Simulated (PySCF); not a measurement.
# Interaction-energy calculation, with input and output: CH5NSSi

System: CH5NSSi, SMILES N#C[SiH3].S.
Method: wB97M-D3(BJ)/def2-TZVPD interaction energy, counterpoise and uncorrected, gas phase (PySCF 2.14.0).

The geometry comes from this level: PBE0-D3(BJ)/def2-SVPD.

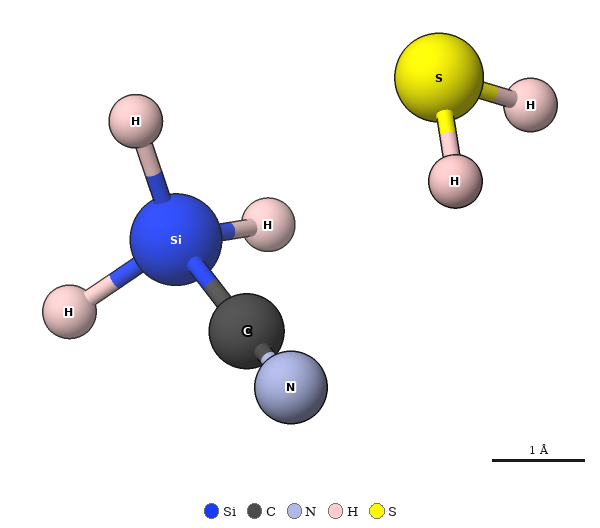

The input geometry (ball-and-stick view, seen at a tilt). Bond lengths as drawn: C–N 1.16 Å, C–Si 1.86 Å, H–S 1.35 Å and H–Si 1.48 to 1.49 Å.

**The input**
```
{"job": {"kind": "inter", "xc": "wB97M-D3(BJ)", "basis": "def2-TZVPD", "pairs": false}, "charge": 0, "multiplicity": 1, "parts": [{"atoms": "0-5", "charge": 0, "multiplicity": 1}, {"atoms": "6-8", "charge": 0, "multiplicity": 1}]}
Si    -0.050390    -0.023678     0.399899
C      0.468871     0.718544    -1.228233
N      0.794005     1.188483    -2.236436
H      0.921759     0.413312     1.432209
H     -1.434719     0.426222     0.688511
H     -0.002170    -1.500171     0.215372
S     -0.043668     3.625875     0.621574
H     -1.336623     3.957549     0.419667
H      0.216111     3.566009    -0.702532
```

The first line tells a small driver script what to run in PySCF; the rest is the geometry in Å.

Hardware: 1 CPU thread, shared host.

Command:
```bash
OMP_NUM_THREADS=1 python <driver script> task.json out
```

**Output**
```
part 1, own basis, geometry of the cluster
coarse grid: 24128 points
cycle   1  E = -384.1929184080  dE =  2.462e-02  |g| = 4.294e-01  |ddm| = 2.020e+00
cycle   2  E = -384.1527939787  dE =  4.012e-02  |g| = 6.714e-01  |ddm| = 9.468e-01
cycle   3  E = -384.2464745470  dE = -9.368e-02  |g| = 3.760e-02  |ddm| = 4.624e-01
cycle   4  E = -384.2469168111  dE = -4.423e-04  |g| = 1.825e-02  |ddm| = 7.273e-02
cycle   5  E = -384.2469918567  dE = -7.505e-05  |g| = 2.430e-03  |ddm| = 2.669e-02
cycle   6  E = -384.2469955417  dE = -3.685e-06  |g| = 6.844e-04  |ddm| = 8.926e-03
final grid: 50248 points
cycle   7  E = -384.2469852951  dE = -2.190e-07  |g| = 4.957e-04  |ddm| = 3.526e-03
cycle   8  E = -384.2469852662  dE =  2.883e-08  |g| = 7.207e-04  |ddm| = 7.104e-04
cycle   9  E = -384.2469853684  dE = -1.022e-07  |g| = 6.552e-05  |ddm| = 4.444e-04
cycle  10  E = -384.2469853702  dE = -1.794e-09  |g| = 3.253e-05  |ddm| = 1.031e-04
cycle  11  E = -384.2469853707  dE = -4.624e-10  |g| = 3.534e-06  |ddm| = 9.712e-05
converged SCF energy = -384.2469853707

part 2, own basis, geometry of the cluster
coarse grid: 11264 points
cycle   1  E = -399.4335625597  dE = -1.429e-01  |g| = 1.947e-01  |ddm| = 1.016e+00
cycle   2  E = -399.4459325100  dE = -1.237e-02  |g| = 1.104e-01  |ddm| = 2.399e-01
cycle   3  E = -399.4491218280  dE = -3.189e-03  |g| = 1.580e-02  |ddm| = 9.277e-02
cycle   4  E = -399.4491960935  dE = -7.427e-05  |g| = 4.848e-03  |ddm| = 1.789e-02
cycle   5  E = -399.4492082985  dE = -1.220e-05  |g| = 9.316e-04  |ddm| = 7.527e-03
cycle   6  E = -399.4492090254  dE = -7.270e-07  |g| = 1.771e-04  |ddm| = 2.117e-03
final grid: 22496 points
cycle   7  E = -399.4492070129  dE = -2.622e-08  |g| = 1.164e-04  |ddm| = 6.150e-04
cycle   8  E = -399.4492070166  dE = -3.663e-09  |g| = 7.084e-05  |ddm| = 1.741e-04
cycle   9  E = -399.4492070174  dE = -8.813e-10  |g| = 1.023e-05  |ddm| = 6.377e-05
converged SCF energy = -399.4492070174

part 1, own basis, relaxed alone
coarse grid: 24128 points
cycle   1  E = -384.1933686785  dE =  2.860e-02  |g| = 4.280e-01  |ddm| = 2.022e+00
cycle   2  E = -384.1535908899  dE =  3.978e-02  |g| = 6.691e-01  |ddm| = 9.435e-01
cycle   3  E = -384.2465989376  dE = -9.301e-02  |g| = 3.746e-02  |ddm| = 4.603e-01
cycle   4  E = -384.2470384206  dE = -4.395e-04  |g| = 1.816e-02  |ddm| = 7.251e-02
cycle   5  E = -384.2471126189  dE = -7.420e-05  |g| = 2.417e-03  |ddm| = 2.663e-02
cycle   6  E = -384.2471162608  dE = -3.642e-06  |g| = 6.785e-04  |ddm| = 8.883e-03
final grid: 50248 points
cycle   7  E = -384.2470963213  dE = -2.197e-07  |g| = 4.972e-04  |ddm| = 3.775e-03
cycle   8  E = -384.2470962920  dE =  2.928e-08  |g| = 7.236e-04  |ddm| = 7.439e-04
cycle   9  E = -384.2470963951  dE = -1.031e-07  |g| = 6.520e-05  |ddm| = 4.446e-04
cycle  10  E = -384.2470963969  dE = -1.799e-09  |g| = 3.236e-05  |ddm| = 1.034e-04
cycle  11  E = -384.2470963974  dE = -4.608e-10  |g| = 3.487e-06  |ddm| = 9.679e-05
converged SCF energy = -384.2470963974

part 2, own basis, relaxed alone
coarse grid: 11264 points
cycle   1  E = -399.4336012875  dE = -1.424e-01  |g| = 1.945e-01  |ddm| = 1.016e+00
cycle   2  E = -399.4459453471  dE = -1.234e-02  |g| = 1.106e-01  |ddm| = 2.399e-01
cycle   3  E = -399.4491446973  dE = -3.199e-03  |g| = 1.578e-02  |ddm| = 9.278e-02
cycle   4  E = -399.4492190392  dE = -7.434e-05  |g| = 4.851e-03  |ddm| = 1.790e-02
cycle   5  E = -399.4492312763  dE = -1.224e-05  |g| = 9.336e-04  |ddm| = 7.536e-03
cycle   6  E = -399.4492320075  dE = -7.312e-07  |g| = 1.776e-04  |ddm| = 2.124e-03
final grid: 22496 points
cycle   7  E = -399.4492196327  dE = -2.323e-08  |g| = 1.134e-04  |ddm| = 6.072e-04
cycle   8  E = -399.4492196356  dE = -2.973e-09  |g| = 6.804e-05  |ddm| = 1.499e-04
cycle   9  E = -399.4492196364  dE = -7.686e-10  |g| = 8.733e-06  |ddm| = 5.991e-05
converged SCF energy = -399.4492196364

cluster
final grid: 72736 points
cycle   1  E = -783.6985848658  dE = -2.470e-03  |g| = 2.008e-02  |ddm| = 3.387e-01
cycle   2  E = -783.6988069113  dE = -2.220e-04  |g| = 1.525e-02  |ddm| = 6.247e-02
cycle   3  E = -783.6988593059  dE = -5.239e-05  |g| = 8.433e-03  |ddm| = 1.317e-02
cycle   4  E = -783.6988825655  dE = -2.326e-05  |g| = 1.782e-03  |ddm| = 1.087e-02
cycle   5  E = -783.6988845815  dE = -2.016e-06  |g| = 2.274e-04  |ddm| = 3.681e-03
cycle   6  E = -783.6988846371  dE = -5.562e-08  |g| = 7.976e-05  |ddm| = 9.062e-04
cycle   7  E = -783.6988846428  dE = -5.670e-09  |g| = 2.971e-05  |ddm| = 1.900e-04
cycle   8  E = -783.6988846438  dE = -1.063e-09  |g| = 9.150e-06  |ddm| = 7.490e-05
cycle   9  E = -783.6988846439  dE = -1.118e-10  |g| = 2.122e-06  |ddm| = 3.131e-05
converged SCF energy = -783.6988846439

part 1 in the basis of the cluster
final grid: 72736 points
cycle   1  E = -384.2470403781  dE = -5.686e-05  |g| = 1.302e-03  |ddm| = 2.145e-01
cycle   2  E = -384.2470416668  dE = -1.289e-06  |g| = 2.410e-04  |ddm| = 2.684e-02
cycle   3  E = -384.2470417230  dE = -5.613e-08  |g| = 3.052e-05  |ddm| = 5.184e-03
cycle   4  E = -384.2470417234  dE = -4.194e-10  |g| = 2.167e-05  |ddm| = 2.134e-04
converged SCF energy = -384.2470417234

part 2 in the basis of the cluster
final grid: 72736 points
cycle   1  E = -399.4493542571  dE = -1.521e-04  |g| = 2.284e-03  |ddm| = 1.977e-01
cycle   2  E = -399.4493573662  dE = -3.109e-06  |g| = 4.058e-04  |ddm| = 2.770e-02
cycle   3  E = -399.4493574855  dE = -1.192e-07  |g| = 5.619e-05  |ddm| = 5.523e-03
cycle   4  E = -399.4493574866  dE = -1.153e-09  |g| = 2.636e-05  |ddm| = 2.568e-04
cycle   5  E = -399.4493574868  dE = -1.639e-10  |g| = 2.213e-06  |ddm| = 6.741e-05
converged SCF energy = -399.4493574868

Interaction energy (kcal/mol)
  counterpoise       -3.257
  uncorrected        -3.391
  dispersion part    -1.697
  deformation         0.080
  binding            -3.177

Decomposition of the uncorrected value (kcal/mol)
  electrostatic      -5.071
  Pauli               5.116
  orbital            -1.738
  dispersion         -1.697

Charge of each part in the cluster: -0.008 0.008
```

**Key numbers**

```json
{"quantity": "outcome", "value": "converged"}
{"quantity": "total energy", "value": "−783.707855 hartree"}
{"quantity": "interaction energy, counterpoise-corrected", "value": "−3.26 kcal/mol"}
{"quantity": "HOMO", "value": "−10.04 eV"}
{"quantity": "LUMO", "value": "0.60 eV"}
{"quantity": "dipole moment", "value": "2.96 D"}
{"quantity": "wall time", "value": "54 s"}
{"quantity": "peak memory", "value": "0.66 GiB"}
```

Hardware: one thread of Arm Neoverse V1. The machine was shared with other jobs.
